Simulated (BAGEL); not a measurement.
# C2H4F2Si (SMILES FC(F)=C[SiH3]): HF/3-21G (density fitting with qzvpp-jkfit)

What is the energy change on altering one bond length of C2H4F2Si at HF/3-21G (density fitting with qzvpp-jkfit)? 

The calculation is run with BAGEL 1.2.2.

3 further runs of the same task are left out: 2 that didn't finish, 1 set aside as unsound or not needed.

**1. The system as given**

C2H4F2Si has 9 atoms, charge 0, and is taken as a singlet. SMILES: `FC(F)=C[SiH3]`. The shape is that of a GFN2-xTB optimisation.

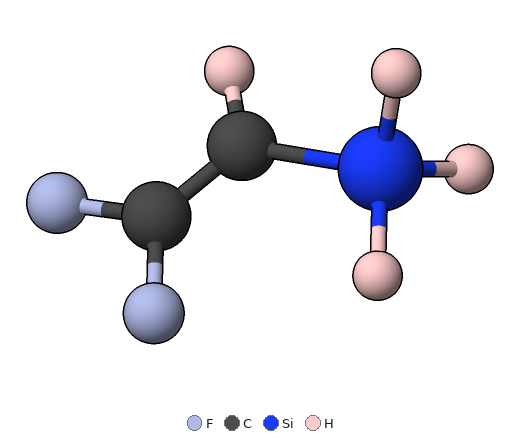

The structure, seen from a chosen angle (fluorine light blue, carbon dark grey, silicon blue, hydrogen pink).

**2. A single-point energy at HF/3-21G (density fitting with qzvpp-jkfit)**

Contents of job.json:

```json
{ "bagel" : [

{
  "title" : "molecule",
  "basis" : "3-21g",
  "df_basis" : "qzvpp-jkfit",
  "angstrom" : true,
  "geometry" : [
    { "atom" : "F", "xyz" : [    2.738230,    0.193230,    0.205380 ] },
    { "atom" : "C", "xyz" : [    1.473310,   -0.212490,    0.079970 ] },
    { "atom" : "F", "xyz" : [    1.469660,   -1.536390,   -0.047280 ] },
    { "atom" : "C", "xyz" : [    0.414840,    0.563250,    0.082810 ] },
    { "atom" : "Si", "xyz" : [   -1.353520,   -0.060240,   -0.098070 ] },
    { "atom" : "H", "xyz" : [    0.603700,    1.618460,    0.197220 ] },
    { "atom" : "H", "xyz" : [   -1.353190,   -1.513090,   -0.225470 ] },
    { "atom" : "H", "xyz" : [   -1.911780,    0.578080,   -1.291650 ] },
    { "atom" : "H", "xyz" : [   -2.081250,    0.369200,    1.097090 ] }
  ]
},
{
  "title" : "hf"
},
{
  "title" : "print",
  "file" : "orbitals.molden",
  "orbitals" : true
}

]}
```

Run with:

```bash
$ BAGEL_NUM_THREADS=1 BAGEL job.json > job.out
```

Standard output:

```text
* using 1 threads per process

  ===============================================================
  ===============================================================

  *** Geometry ***

  { "atom" : "F", "xyz" : [      5.174505,      0.365152,      0.388112 ] },
  { "atom" : "C", "xyz" : [      2.784152,     -0.401548,      0.151121 ] },
  { "atom" : "F", "xyz" : [      2.777255,     -2.903356,     -0.089346 ] },
  { "atom" : "C", "xyz" : [      0.783934,      1.064388,      0.156488 ] },
  { "atom" : "Si", "xyz" : [     -2.557782,     -0.113837,     -0.185325 ] },
  { "atom" : "H", "xyz" : [      1.140828,      3.058446,      0.372692 ] },
  { "atom" : "H", "xyz" : [     -2.557158,     -2.859326,     -0.426077 ] },
  { "atom" : "H", "xyz" : [     -3.612741,      1.092413,     -2.440865 ] },
  { "atom" : "H", "xyz" : [     -3.932992,      0.697687,      2.073200 ] },

  Number of auxiliary basis functions:      504

  Since a DF basis is specified, we compute 2- and 3-index integrals:
    o Being stored without compression. Storage requirement is 0.013 GB

  Number of basis functions:       57
  Number of electrons      :       48

    * METHOD: MOLECULE                             0.17

  *** RHF ***

  === Nuclear Repulsion ===
   218.1589200964

      * DIIS with orbital gradients will be used.

  === RHF iteration (3-21g) ===
      0       -562.65801926          0.02318775           0.05
      1       -562.76673134          0.01317187           0.04
      2       -562.80180216          0.00153893           0.05
      3       -562.80315959          0.00032895           0.04
      4       -562.80324210          0.00014768           0.04
      5       -562.80325749          0.00003738           0.04
      6       -562.80325849          0.00001811           0.05
      7       -562.80325865          0.00000434           0.05
      8       -562.80325866          0.00000108           0.04
      9       -562.80325866          0.00000047           0.04
     10       -562.80325866          0.00000014           0.05
     11       -562.80325866          0.00000004           0.04
     12       -562.80325866          0.00000001           0.04
     13       -562.80325866          0.00000001           0.05
    * SCF iteration converged.

    * Permanent dipole moment:
           (    0.531137,    -0.366016,     0.000615) a.u.

    * METHOD: HF                                   0.75

    * METHOD: PRINT                                0.01

  ===============================================================
```

Wall time 1.1 s (1 thread of Arm Neoverse V2, shared host); peak memory 0.093 GiB.

**3. The distorted shape**

Contents of calc.json:

```json
{ "bagel" : [

{
  "title" : "molecule",
  "basis" : "3-21g",
  "df_basis" : "qzvpp-jkfit",
  "angstrom" : true,
  "geometry" : [
    { "atom" : "F", "xyz" : [       2.587145,      -0.650920,       0.113854 ] },
    { "atom" : "C", "xyz" : [       1.322225,      -1.056640,      -0.011556 ] },
    { "atom" : "F", "xyz" : [       1.318575,      -2.380540,      -0.138806 ] },
    { "atom" : "C", "xyz" : [       0.263755,      -0.280900,      -0.008716 ] },
    { "atom" : "Si", "xyz" : [      -1.504605,      -0.904390,      -0.189596 ] },
    { "atom" : "H", "xyz" : [       0.603700,       1.618460,       0.197220 ] },
    { "atom" : "H", "xyz" : [      -1.504275,      -2.357240,      -0.316996 ] },
    { "atom" : "H", "xyz" : [      -2.062865,      -0.266070,      -1.383176 ] },
    { "atom" : "H", "xyz" : [      -2.232335,      -0.474950,       1.005564 ] }
  ]
},

{ "title" : "hf" },

{ "title" : "print", "file" : "orbitals.molden", "orbitals" : true }

]}
```

Run with:

```bash
$ BAGEL_NUM_THREADS=1 BAGEL calc.json > calc.out
```

Standard output:

```text
* using 1 threads per process

  ===============================================================
  ===============================================================

  *** Geometry ***

  { "atom" : "F", "xyz" : [      4.888995,     -1.230061,      0.215153 ] },
  { "atom" : "C", "xyz" : [      2.498643,     -1.996760,     -0.021838 ] },
  { "atom" : "F", "xyz" : [      2.491746,     -4.498569,     -0.262305 ] },
  { "atom" : "C", "xyz" : [      0.498425,     -0.530824,     -0.016471 ] },
  { "atom" : "Si", "xyz" : [     -2.843291,     -1.709049,     -0.358285 ] },
  { "atom" : "H", "xyz" : [      1.140828,      3.058446,      0.372692 ] },
  { "atom" : "H", "xyz" : [     -2.842668,     -4.454538,     -0.599036 ] },
  { "atom" : "H", "xyz" : [     -3.898250,     -0.502799,     -2.613824 ] },
  { "atom" : "H", "xyz" : [     -4.218502,     -0.897525,      1.900241 ] },

  Number of auxiliary basis functions:      504

  Since a DF basis is specified, we compute 2- and 3-index integrals:
    o Being stored without compression. Storage requirement is 0.013 GB

  Number of basis functions:       57
  Number of electrons      :       48

    * METHOD: MOLECULE                             0.17

  *** RHF ***

  === Nuclear Repulsion ===
   215.1783463259

      * DIIS with orbital gradients will be used.

  === RHF iteration (3-21g) ===
      0       -562.50159441          0.02273010           0.04
      1       -562.61252045          0.01286525           0.04
      2       -562.64659107          0.00170175           0.04
      3       -562.64828814          0.00035774           0.04
      4       -562.64835324          0.00013109           0.04
      5       -562.64836579          0.00005354           0.04
      6       -562.64836704          0.00001877           0.04
      7       -562.64836723          0.00000486           0.04
      8       -562.64836724          0.00000147           0.04
      9       -562.64836725          0.00000078           0.04
     10       -562.64836725          0.00000017           0.04
     11       -562.64836725          0.00000005           0.04
     12       -562.64836725          0.00000002           0.04
     13       -562.64836725          0.00000001           0.04
     14       -562.64836725          0.00000000           0.04
    * SCF iteration converged.

    * Permanent dipole moment:
           (    0.597879,    -0.226249,     0.018565) a.u.

    * METHOD: HF                                   0.76

    * METHOD: PRINT                                0.01

  ===============================================================
```

It took 1.1 s on 1 thread of Arm Neoverse V2, shared host; peak memory 0.093 GiB.

**4. Summary of results**

At HF/3-21G (density fitting with qzvpp-jkfit):

| quantity | value |
| --- | --- |
| first shape: total energy | -562.80326 Eh |
| first shape: dipole moment | 1.64 D |
| first shape: HOMO energy | -10.65 eV |
| first shape: LUMO energy | 4.16 eV |
| first shape: HOMO–LUMO gap | 14.81 eV |
| distorted shape: total energy | -562.64837 Eh |
| distorted shape: dipole moment | 1.63 D |
| distorted shape: HOMO energy | -10.77 eV |
| distorted shape: LUMO energy | 1.35 eV |
| distorted shape: HOMO–LUMO gap | 12.12 eV |
| energy change with the C4–H6 bond stretched from 1.078 to 1.941 Å | 4.215 eV |

What this shows: With the C4–H6 bond stretched from 1.078 to 1.941 Å the energy rises by 4.21 eV (407 kJ/mol). The first shape isn't relaxed at this level, so the change isn't measured from a minimum. A restricted reference can't describe the breaking bond well at this length.
